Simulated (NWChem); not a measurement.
# H₂O: single-point calculation

System: H₂O.
Method: HF/3-21G, RHF (NWChem 7.3.0).

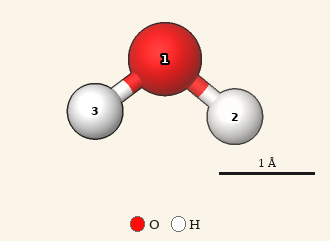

The structure as given in the input (ball-and-stick view, seen at a tilt; atoms are numbered from 1 in the order of the input). Bond lengths as drawn: H–O 0.96 Å.

The input:
```
start h2o
title "H2O"
memory total 2200 mb

geometry units bohr noautosym nocenter noautoz
  O   -4.43148335   5.05771969  -5.59642392
  H   -5.91992613   4.77868273  -6.59382137
  H   -3.74434114   3.40547545  -5.30364865
end

basis spherical bse
  * library 3-21G
end

scf
  thresh 1e-08
  maxiter 80
  noprint "final vectors analysis"
end

task scf
```

Machine: 1 thread of Intel Xeon (Granite Rapids), 16 GiB of memory available, shared host.

Run as:
```bash
nwchem h2o.nw > h2o.out
```

The program's output:
```
Northwest Computational Chemistry Package (NWChem) 7.3.0
             --------------------------------------------------------

           Job information
           ---------------

    nwchem branch   = 7.3.0
    use scalapack   = T
    input           = h2o.nw
    prefix          = h2o.
    data base       = ./h2o.db
    status          = startup
    nproc           =        1

           Memory information
           ------------------

    heap     =     72089596 doubles =      550.0 Mbytes
    stack    =     72089601 doubles =      550.0 Mbytes
    global   =    144179200 doubles =     1100.0 Mbytes (distinct from heap & stack)
    total    =    288358397 doubles =     2200.0 Mbytes
    verify   = yes
    hardfail = no

           Directory information
           ---------------------

  0 permanent = .
  0 scratch   = .

                                NWChem Input Module
                                -------------------

                                        H2O
                                        ---

                             Geometry "geometry" -> ""
                             -------------------------

 Output coordinates in a.u. (scale by  1.000000000 to convert to a.u.)

  No.       Tag          Charge          X              Y              Z
 ---- ---------------- ---------- -------------- -------------- --------------
    1 O                    8.0000    -4.43148335     5.05771969    -5.59642392
    2 H                    1.0000    -5.91992613     4.77868273    -6.59382137
    3 H                    1.0000    -3.74434114     3.40547545    -5.30364865

      Atomic Mass
      -----------

      O                 15.994910
      H                  1.007825

 Effective nuclear repulsion energy (a.u.)       9.1712753639

            Nuclear Dipole moment (a.u.)
            ----------------------------
        X                 Y               Z
 ---------------- ---------------- ----------------
   -45.1161340700    48.6459157000   -56.6688613800

            XYZ format geometry
            -------------------
     3
 geometry
 O                    -2.34504017     2.67643019    -2.96150021
 H                    -3.13269022     2.52877018    -3.48930025
 H                    -1.98142014     1.80210013    -2.80657020

 ==============================================================================
                                internuclear distances
 ------------------------------------------------------------------------------
       center one      |      center two      | atomic units |       a.u.
 ------------------------------------------------------------------------------
    2 H                |   1 O                |     1.81332  |     1.81332
    3 H                |   1 O                |     1.81323  |     1.81323
 ------------------------------------------------------------------------------
                         number of included internuclear distances:          2
 ==============================================================================

 ==============================================================================
                                 internuclear angles
 ------------------------------------------------------------------------------
        center 1       |       center 2       |       center 3       |  degrees
 ------------------------------------------------------------------------------
    2 H                |   1 O                |   3 H                |   105.05
 ------------------------------------------------------------------------------
                            number of included internuclear angles:          1
 ==============================================================================

 Summary of "ao basis" -> "" (spherical)
 ------------------------------------------------------------------------------
       Tag                 Description            Shells   Functions and Types
 ---------------- ------------------------------  ------  ---------------------
 *                           3-21G                    on all atoms

                      Basis "ao basis" -> "ao basis" (spherical)
                      -----
  [basis functions not shown]

 Summary of "ao basis" -> "ao basis" (spherical)
 ------------------------------------------------------------------------------
       Tag                 Description            Shells   Functions and Types
 ---------------- ------------------------------  ------  ---------------------
 O                           3-21G                   5        9   3s2p
 H                           3-21G                   2        2   2s

                                 NWChem SCF Module
                                 -----------------

                                        H2O

  ao basis        = "ao basis"
  functions       =    13
  atoms           =     3
  closed shells   =     5
  open shells     =     0
  charge          =   0.00
  wavefunction    = RHF
  input vectors   = atomic
  output vectors  = ./h2o.movecs
  use symmetry    = F
  symmetry adapt  = F

 Summary of "ao basis" -> "ao basis" (spherical)
 ------------------------------------------------------------------------------
       Tag                 Description            Shells   Functions and Types
 ---------------- ------------------------------  ------  ---------------------
 O                           3-21G                   5        9   3s2p
 H                           3-21G                   2        2   2s

 Forming initial guess at       0.0s

      Superposition of Atomic Density Guess
      -------------------------------------

 Sum of atomic energies:         -75.36108723

      Non-variational initial energy
      ------------------------------

 Total energy =     -75.531765
 1-e energy   =    -121.426219
 2-e energy   =      36.723178
 HOMO         =      -0.436922
 LUMO         =       0.163159

 Starting SCF solution at       0.0s

 ----------------------------------------------
         Quadratically convergent ROHF

 Convergence threshold     :          1.000E-08
 Maximum no. of iterations :           80
 Final Fock-matrix accuracy:          1.000E-10
 ----------------------------------------------

              iter       energy          gnorm     gmax       time
             ----- ------------------- --------- --------- --------
                 1      -75.5499193185  8.02D-01  3.77D-01      0.0
                 2      -75.5827632641  2.16D-01  1.24D-01      0.0
                 3      -75.5855277088  2.93D-02  1.94D-02      0.0
                 4      -75.5855956480  1.19D-04  5.78D-05      0.0
                 5      -75.5855956495  1.29D-08  7.44D-09      0.0
                 6      -75.5855956495  4.00D-10  2.34D-10      0.0

       Final RHF  results
       ------------------

         Total SCF energy =    -75.585595649520
      One-electron energy =   -122.600810041337
      Two-electron energy =     37.843939027889
 Nuclear repulsion energy =      9.171275363928

        Time for solution =      0.0s

             Final eigenvalues
             -----------------

              1
    1  -20.4281
    2   -1.3277
    3   -0.6853
    4   -0.5362
    5   -0.4792
    6    0.2631
    7    0.3616
    8    1.1953
    9    1.3022
   10    1.7826
   11    1.8663
   12    2.0173
   13    3.1115

 center of mass
 --------------
 x =  -4.47632209 y =   4.94965012 z =  -5.63585278

 moments of inertia (a.u.)
 ------------------
           3.680371815129           0.812904003813          -1.667096657852
           0.812904003813           3.733420796959           0.283777031483
          -1.667096657852           0.283777031483           5.291844119149

  Mulliken analysis of the total density
  --------------------------------------

    Atom       Charge   Shell Charges
 -----------   ------   -------------------------------------------------------
    1 O    8     8.73   1.99  0.42  2.11  1.48  2.73
    2 H    1     0.64   0.44  0.20
    3 H    1     0.64   0.44  0.20

       Multipole analysis of the density wrt the origin
       ------------------------------------------------

     L   x y z        total         open         nuclear
     -   - - -        -----         ----         -------
     0   0 0 0     -0.000000      0.000000     10.000000

     1   1 0 0     -0.346777      0.000000    -45.116134
     1   0 1 0     -0.835861      0.000000     48.645916
     1   0 0 1     -0.304944      0.000000    -56.668861

     2   2 0 0     -0.690088      0.000000    206.169973
     2   1 1 0      1.591198      0.000000   -220.346315
     2   1 0 1      4.112572      0.000000    257.297281
     2   0 2 0    -12.174694      0.000000    239.077299
     2   0 1 1      3.028689      0.000000   -276.012373
     2   0 0 2     -1.134479      0.000000    322.166855

 Task  times  cpu:        0.0s     wall:        0.0s
 Total times  cpu:        0.1s     wall:        0.1s
```

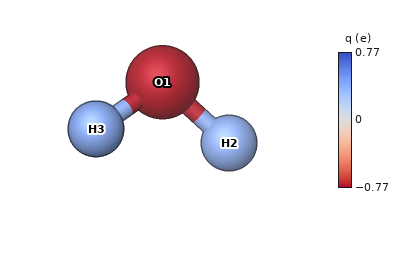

Mulliken charges, as the colour of each atom (ball-and-stick view, seen at a tilt; atoms are numbered from 1 in the order of the input). By element: O −0.73 and H +0.36 e.

Key numbers:

| quantity | value |
| --- | --- |
| outcome | converged |
| total energy | −75.585596 hartree |
| basis functions | 13 |
| dipole moment | 2.43 D |
| wall time | 0.56 s |
| peak memory | 0.098 GiB |
